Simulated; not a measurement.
## Electronic structure of C₃H₂Si in real space

```yaml
atoms:
  - { symbol: C, position_ang: [-0.0183, 0.9232, -0.8523] }
  - { symbol: C, position_ang: [0.2874, -0.1901, -0.0380] }
  - { symbol: C, position_ang: [0.6108, -1.2768, 0.4456] }
  - { symbol: Si, position_ang: [0.4110, -0.0300, -2.2361] }
  - { symbol: H, position_ang: [0.8852, -2.2097, 0.9013] }
  - { symbol: H, position_ang: [-0.3691, 1.8862, -0.4826] }
```

Geometry: PBE0-D3(BJ)/def2-SVP.

Method: isolated molecule in a Gaussian basis; Kohn-Sham density functional theory, functional PBE0.

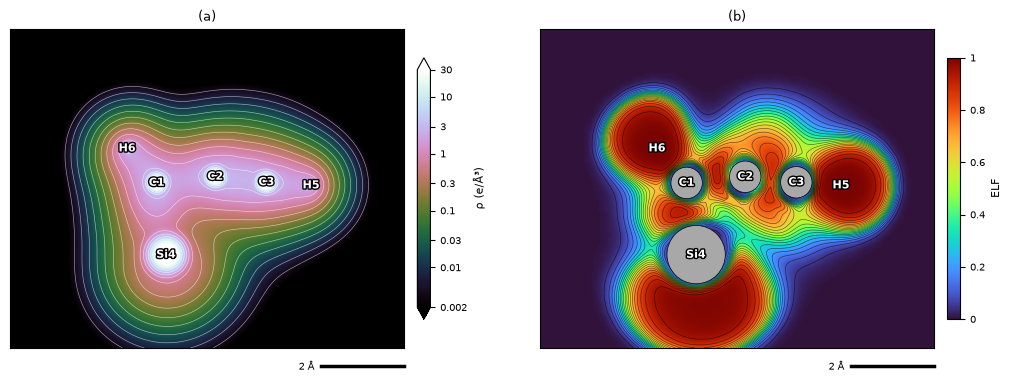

Figure 1. (a) electron density; (b) ELF on the molecular plane. Grey discs cover the atomic cores in the ELF map.

Interpret the plot.

- The plane passes through C, Si and H nuclei.
- C–C (1.23 Å): ρ is about 2.7 e/Å³ halfway; the ELF peaks at about 0.85 between the atoms; a multiple bond.
- C–Si (1.73 Å): ρ at the midpoint is about 1.1 e/Å³; the ELF peaks at about 0.90 between the atoms (a covalent bond).
- C–H (1.07 Å): ρ is about 2.1 e/Å³ halfway; the ELF climbs to about 1 towards the hydrogen, as it does in any bond to H: an ordinary covalent bond to hydrogen.
- C–C (1.41 Å): ρ is about 1.9 e/Å³ halfway; the ELF peaks at about 0.90 between the atoms, as expected for a covalent bond.
- The ELF also peaks beside Si4, away from the bonds: lone-pair regions.

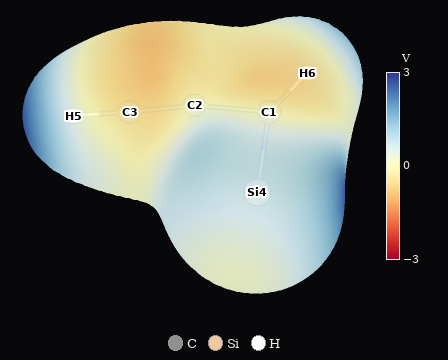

Figure 2. The molecular electrostatic potential painted on the density surface at 0.004 e/bohr³, seen at a tilt; red is negative and blue positive.

Which sites attract a positive test charge, and which a negative one?

A positive charge is drawn to the negative regions and a negative charge to the positive ones. The most negative region (about −1.0 V, or −23 kcal/mol for a unit charge) lies over C2 and C3, the most positive (about +2.5 V, or +58 kcal/mol for a unit charge) over Si4 and H5.

What dipole moment does the calculation give?

Its dipole moment is 0.52 D.

Timing: the run behind this (6 atoms in its input) took 7.5 s of wall time on 2 threads of Intel Xeon at 2.5 GHz (Skylake/Cascade Lake). Launch command: `dft run input.yaml --threads 2 --pin off --max-ram 4350MiB --events-out events.jsonl --progress --plain --runs-dir runs`. The host was shared, and the program was a development build.
